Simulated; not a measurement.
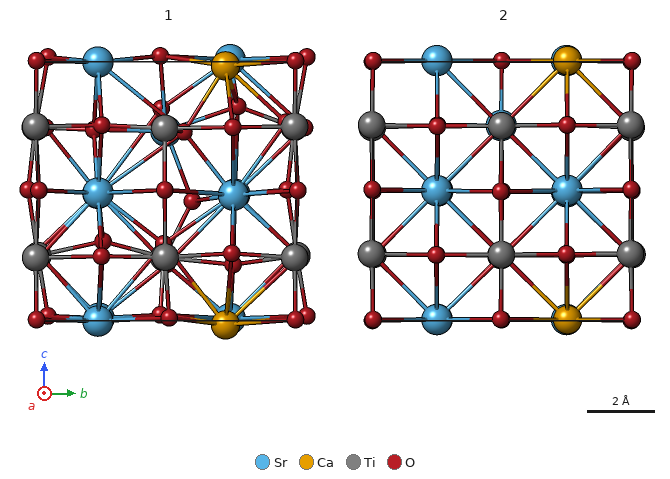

Two geometries of a defect cell of composition Sr8CaTi7O24, drawn at one scale. One is the start of a relaxation, the other its converged end. A ball-and-stick model of the cell of the calculation (origin shifted), seen along the a axis.

Level of theory: DFT, PBEsol, PAW, plane waves. Set-up: plane-wave cutoff 420 eV; k-point mesh 1 × 1 × 1; mesh shifted by (0.25, 0.25, 0.25); collinear spin; atoms relaxed in a fixed cell; force threshold 0.03 eV/Å; at most 80 steps.

**Which of the two is the end point?**

Structure 1 is the relaxed one. The atoms of the start lie slightly off their symmetric places, so part of the fall in energy undoes that. Over 18 geometry steps the energy falls by 5.724 eV per cell of the calculation. The largest force component goes from 7.8 to 0.026 eV/Å. The atom that moves furthest is an O atom (0.83 Å roughly along [−1 3 −1]). Largest moves by element: O 0.83 Å, Ca 0.28 Å, Sr 0.22 Å, Ti 0.14 Å. The cell doesn't change. Near-neighbour distances that change, for instance: O–Sr 2.743 → 3.567 Å, O–Sr 2.775 → 3.461 Å, O–Sr 2.768 → 3.397 Å, O–Sr 2.778 → 3.332 Å. Bonds break, among them: O–Sr (2.74 → 3.57 Å). Among the angles between lasting bonds that change: Sr–O–Ti 177.9° → 132.3°, Sr–O–Ti 176.6° → 140.6°, Sr–O–Ti 178.3° → 142.6°. The run took 2.8 min on 7 threads of Arm Neoverse-V2, peak memory 1.5 GiB.

Limits of the set-up: the periodic images lie only 7.8 Å apart, so the values are limited by the cell's size.
